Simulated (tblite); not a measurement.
**CH3ClO2 (SMILES OC(O)Cl) at GFN1-xTB**

What is the electronic atomisation energy of CH3ClO2 at GFN1-xTB? 

The calculation is run with tblite 0.8.0.

18 further runs of the same task are left out: 18 set aside as unsound or not needed.

## (1) The molecule

CH3ClO2: 7 atoms, total charge 0, spin state singlet. SMILES: `OC(O)Cl`. Geometry: optimised at GFN1-xTB. This is one conformer, not always the lowest.

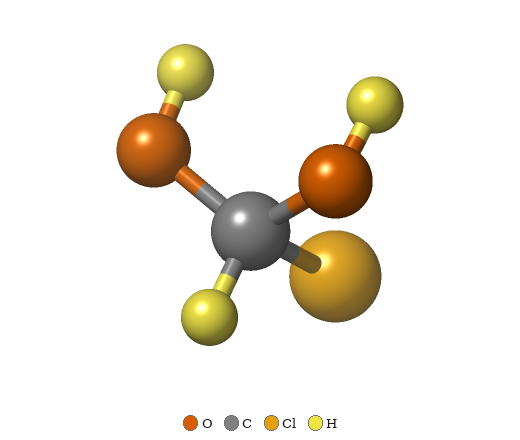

Viewed from a chosen angle; oxygen orange, carbon grey, chlorine amber, hydrogen yellow.

## (2) The harmonic vibrations at GFN1-xTB

molecule.xyz reads:

```xyz
7

O     -0.739232     0.950971    -0.348916
C     -0.221803    -0.077009     0.393687
O      1.142083    -0.048434     0.515715
Cl    -0.713077    -1.655780    -0.362333
H     -0.384092     0.954024    -1.247687
H     -0.660817    -0.036429     1.395952
H      1.576948    -0.087355    -0.346408
```

xtb_job.py reads:

```python
# GFN1-xTB harmonic vibrations
import json
import numpy as np
from tblite.interface import Calculator
from tblite.interface import symbols_to_numbers
from ase.data import atomic_masses

symbols = list(map(str, np.loadtxt("molecule.xyz", skiprows=2, usecols=0, dtype=str, ndmin=1)))
numbers = np.array(symbols_to_numbers(symbols))
positions = np.loadtxt("molecule.xyz", skiprows=2, usecols=(1, 2, 3), ndmin=2) / 0.529177210903

tb = Calculator("GFN1-xTB", numbers, positions, charge=0, uhf=0)
tb.set("verbosity", 0)
tb.set("accuracy", 0.01)
result = tb.singlepoint()
h = 0.005  # bohr
n = positions.size
H, D = np.zeros((n, n)), np.zeros((n, 3))
for a in range(n):
    g, d = [], []
    for sign in (1, -1):
        x = positions.ravel().copy()
        x[a] += sign * h
        tb.update(x.reshape(-1, 3))
        y = tb.singlepoint()
        g.append(y.get('gradient').ravel())
        d.append(y.get('dipole'))
    H[a], D[a] = (g[0] - g[1]) / (2 * h), (d[0] - d[1]) / (2 * h)
mass = np.repeat(atomic_masses[numbers], 3)
H = (H + H.T) / 2 / np.sqrt(np.outer(mass, mass))
# project out translations and rotations
com = positions - atomic_masses[numbers] @ positions / atomic_masses[numbers].sum()
T = [np.tile(v, len(numbers)) for v in np.eye(3)] + [np.cross(com, v).ravel() for v in np.eye(3)]
U, sv, _ = np.linalg.svd((np.array(T) * np.sqrt(mass)).T)
Q = U[:, (sv > 1e-3 * sv.max()).sum():]
w, V = np.linalg.eigh(Q.T @ H @ Q)
freq = np.sign(w) * np.sqrt(np.abs(w)) * 5140.487
inten = (((Q @ V).T / np.sqrt(mass)) @ D) ** 2
inten = inten.sum(axis=1) * 974.88
print(f"E = {result.get('energy'):.8f} Eh, max gradient {np.abs(result.get('gradient')).max():.2e} Eh/bohr")
print("mode   frequency/cm^-1   IR/(km/mol)")
for i, (v, s) in enumerate(zip(freq, inten), 1):
    print(f"{i:4d} {v:14.2f} {s:14.3f}")
zpe = freq[freq > 0].sum() / 2 / 219474.63
print(f"imaginary modes: {(freq < -10).sum()}, zero-point energy {zpe:.6f} Eh = {zpe * 27.211386:.4f} eV")
out = {k: np.asarray(result.get(k)).tolist() for k in ("energy", "gradient", "charges", "dipole", "orbital-energies", "orbital-occupations")}
out.update(symbols=symbols, positions=(positions * 0.529177210903).tolist(), frequencies=freq.tolist(), intensities=inten.tolist(), zpe=zpe)
json.dump(out, open("results.json", "w"))
```

Run with:

```sh
$ python xtb_job.py
```

Output:

```text
E = -17.38879797 Eh, max gradient 1.60e-05 Eh/bohr
mode   frequency/cm^-1   IR/(km/mol)
   1         224.82         63.272
   2         324.94        213.821
   3         381.58         60.997
   4         467.62        144.216
   5         563.99        128.553
   6         715.56        188.933
   7        1051.80        440.713
   8        1056.70        210.782
   9        1144.98        386.035
  10        1179.53         10.078
  11        1296.32         75.525
  12        1372.54         85.151
  13        3037.08         10.534
  14        3617.37          0.759
  15        3619.20         88.356
imaginary modes: 0, zero-point energy 0.045686 Eh = 1.2432 eV
```

Run time: 0.35 s. Hardware: 1 thread of Intel Xeon at 2.70GHz, shared host.

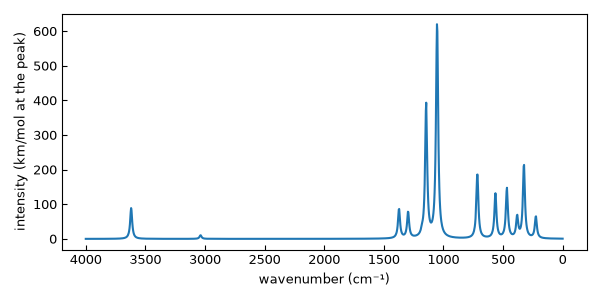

Harmonic infrared spectrum, unscaled, lines broadened by 10 cm⁻¹.

## (3) The C atom: the energy at GFN1-xTB

run.py reads:

```python
import json
import numpy as np
from tblite.interface import Calculator

symbols = ["C"]
numbers = np.array([6])
positions = np.array([  # bohr
    [0.000000, 0.000000, 0.000000],
])

tb = Calculator("GFN1-xTB", numbers, positions, charge=0, uhf=2)
tb.set("verbosity", 0)
tb.set("accuracy", 0.1)
tb.add("spin-polarization", 1.0)
sp = tb.singlepoint()

print(f"Energy: {sp.get('energy') * 2625.4996:.8f} kJ/mol")
eps = np.atleast_2d(sp.get("orbital-energies")) * 27.211386
occ = np.atleast_2d(sp.get("orbital-occupations"))
filled = occ.sum(axis=0) if eps.shape[0] == 1 else occ[0]
homo = np.nonzero(filled > 0.5)[0].max()
print("  MO   occupation   energy/eV")
for i in range(max(0, homo - 4), min(eps.shape[1], homo + 5)):
    print(f"{i + 1:4d} {filled[i]:10.4f} {eps[0, i]:12.4f}")
mu = sp.get("dipole") * 2.541746
print(f"|mu|: {np.linalg.norm(mu):.4f} D, components " + " ".join(f"{c:.4f}" for c in mu))
q = sp.get("charges")
print("Charges:", " ".join(f"{s}{i + 1}={c:+.4f}" for i, (s, c) in enumerate(zip(symbols, q))))
out = {k: np.asarray(sp.get(k)).tolist() for k in ("energy", "gradient", "charges", "dipole", "orbital-energies", "orbital-occupations")}
out.update(symbols=symbols, positions=(positions * 0.529177210903).tolist())
json.dump(out, open("results.json", "w"))
```

Run the same way, it converges to -1.78467 Eh (log not shown).

## (4) The Cl atom: a single-point energy at GFN1-xTB

input.xyz reads:

```xyz
1

Cl     0.000000     0.000000     0.000000
```

xtb_job.py reads:

```python
# GFN1-xTB single point
import json
import numpy as np
from tblite.interface import Calculator
from tblite.interface import symbols_to_numbers

symbols = list(map(str, np.loadtxt("input.xyz", skiprows=2, usecols=0, dtype=str, ndmin=1)))
numbers = np.array(symbols_to_numbers(symbols))
positions = np.loadtxt("input.xyz", skiprows=2, usecols=(1, 2, 3), ndmin=2) / 0.52917721

tb = Calculator("GFN1-xTB", numbers, positions, charge=0, uhf=1)
tb.set("verbosity", 0)
tb.set("accuracy", 0.1)
tb.add("spin-polarization", 1.0)
result = tb.singlepoint()

print(f"E(total): {result.get('energy') * 627.5095:.8f} kcal/mol")
eps = np.atleast_2d(result.get("orbital-energies")) * 27.211386
occ = np.atleast_2d(result.get("orbital-occupations"))
filled = occ.sum(axis=0) if eps.shape[0] == 1 else occ[0]
homo = np.nonzero(filled > 0.5)[0].max()
print(f"HOMO {eps[0, homo]:.4f} eV")
if homo + 1 < eps.shape[1]:
    print(f"LUMO {eps[0, homo + 1]:.4f} eV, gap {eps[0, homo + 1] - eps[0, homo]:.4f} eV")
mu = result.get("dipole") * 2.541746
print(f"Dipole moment: {np.linalg.norm(mu):.4f} D, components " + " ".join(f"{c:.4f}" for c in mu))
q = result.get("charges")
print("Charges:", " ".join(f"{s}{i + 1}={c:+.4f}" for i, (s, c) in enumerate(zip(symbols, q))))
out = {k: np.asarray(result.get(k)).tolist() for k in ("energy", "gradient", "charges", "dipole", "orbital-energies", "orbital-occupations")}
out.update(symbols=symbols, positions=(positions * 0.529177210903).tolist())
json.dump(out, open("results.json", "w"))
```

Run the same way, it converges to -4.17438 Eh (log not shown).

## (5) The H atom: the energy at GFN1-xTB

run.py reads:

```python
import json
import numpy as np
from tblite.interface import Calculator

symbols = ["H"]
numbers = np.array([1])
positions = np.array([  # bohr
    [0.000000, 0.000000, 0.000000],
])

xtb = Calculator("GFN1-xTB", numbers, positions, charge=0, uhf=1)
xtb.set("verbosity", 0)
xtb.set("accuracy", 0.1)
xtb.add("spin-polarization", 1.0)
result = xtb.singlepoint()

print(f"total energy: {result.get('energy'):.8f} Eh")
eps = np.atleast_2d(result.get("orbital-energies")) * 27.211386
occ = np.atleast_2d(result.get("orbital-occupations"))
filled = occ.sum(axis=0) if eps.shape[0] == 1 else occ[0]
homo = np.nonzero(filled > 0.5)[0].max()
print("  MO   occupation   energy/eV")
for i in range(max(0, homo - 4), min(eps.shape[1], homo + 5)):
    print(f"{i + 1:4d} {filled[i]:10.4f} {eps[0, i]:12.4f}")
mu = result.get("dipole") * 2.541746
print(f"|mu|: {np.linalg.norm(mu):.4f} D, components " + " ".join(f"{c:.4f}" for c in mu))
q = result.get("charges")
print("Charges:", " ".join(f"{s}{i + 1}={c:+.4f}" for i, (s, c) in enumerate(zip(symbols, q))))
out = {k: np.asarray(result.get(k)).tolist() for k in ("energy", "gradient", "charges", "dipole", "orbital-energies", "orbital-occupations")}
out.update(symbols=symbols, positions=(positions * 0.529177210903).tolist())
json.dump(out, open("results.json", "w"))
```

Run with:

```sh
$ python run.py
```

Output:

```text
total energy: -0.43724197 Eh
  MO   occupation   energy/eV
   1     1.0000     -12.8725
   2     0.0000      -4.1209
|mu|: 0.0000 D, components 0.0000 0.0000 0.0000
Charges: H1=+0.0000
```

Run time: 0.29 s. Hardware: 1 thread of Intel Xeon at 2.70GHz, shared host.

## (6) The O atom: a single-point energy at GFN1-xTB

geom.xyz reads:

```xyz
1

O      0.000000     0.000000     0.000000
```

run.py reads:

```python
import json
import numpy as np
from ase.io import read
from tblite.ase import TBLite
from ase.units import Debye

mol = read("geom.xyz")
start = mol.get_positions()

mol.calc = TBLite(
    method="GFN1-xTB",
    multiplicity=3,
    accuracy=0.1,
    spin_polarization=1.0,
)
print(f"Energy: {mol.get_potential_energy():.6f} eV")
print(f"Dipole: {np.linalg.norm(mol.get_dipole_moment()) / Debye:.4f} D")
for a, q in zip(mol, mol.get_charges()):
    print(f"{a.symbol}{a.index + 1} {q:+.4f}")
json.dump(dict(energy=mol.get_potential_energy(), forces=mol.get_forces().tolist(), dipole=mol.get_dipole_moment().tolist(), charges=mol.get_charges().tolist(),
               symbols=mol.get_chemical_symbols(), start=start.tolist(), final=mol.positions.tolist()), open("results.json", "w"))
```

Run the same way, it converges to -4.40654 Eh (log not shown).

## (7) Outcome

At GFN1-xTB:

| quantity | value |
| --- | --- |
| molecule: total energy | -17.38880 Eh |
| molecule: dipole moment | 2.94 D |
| molecule: HOMO energy | -12.73 eV |
| molecule: LUMO energy | -5.78 eV |
| molecule: HOMO–LUMO gap | 6.94 eV |
| molecule: largest force on an atom | 0.001 eV/Å |
| molecule: lowest harmonic wavenumber | 225 cm⁻¹ |
| molecule: highest harmonic wavenumber | 3619 cm⁻¹ |
| molecule: zero-point energy | 119.9 kJ/mol |
| C atom: total energy | -1.78467 Eh |
| C atom: dipole moment | 0.00 D |
| C atom: HOMO energy (as the program lists it) | -11.29 eV |
| C atom: largest force on an atom | 0.000 eV/Å |
| Cl atom: total energy | -4.17438 Eh |
| Cl atom: dipole moment | 0.00 D |
| Cl atom: HOMO energy (as the program lists it) | -13.32 eV |
| Cl atom: LUMO energy (as the program lists it) | -1.53 eV |
| Cl atom: largest force on an atom | 0.000 eV/Å |
| H atom: total energy | -0.43724 Eh |
| H atom: dipole moment | 0.00 D |
| H atom: HOMO energy (as the program lists it) | -12.87 eV |
| H atom: largest force on an atom | 0.000 eV/Å |
| O atom: total energy | -4.40654 Eh |
| O atom: dipole moment | 0.00 D |
| O atom: largest force on an atom | 0.000 eV/Å |
| electronic atomisation energy | 35.509 eV |

What this shows: Taking the molecule apart into free atoms costs 35.51 eV (819 kcal/mol), before zero-point energy and without spin-orbit coupling. Tight-binding and semi-empirical models aren't fitted to free atoms, so this value can be far from the true one. All 15 modes (molecule) are real, so the shape is a minimum at this level. Mulliken charges (molecule) run from -0.54 on O1 to +0.51 on C2.
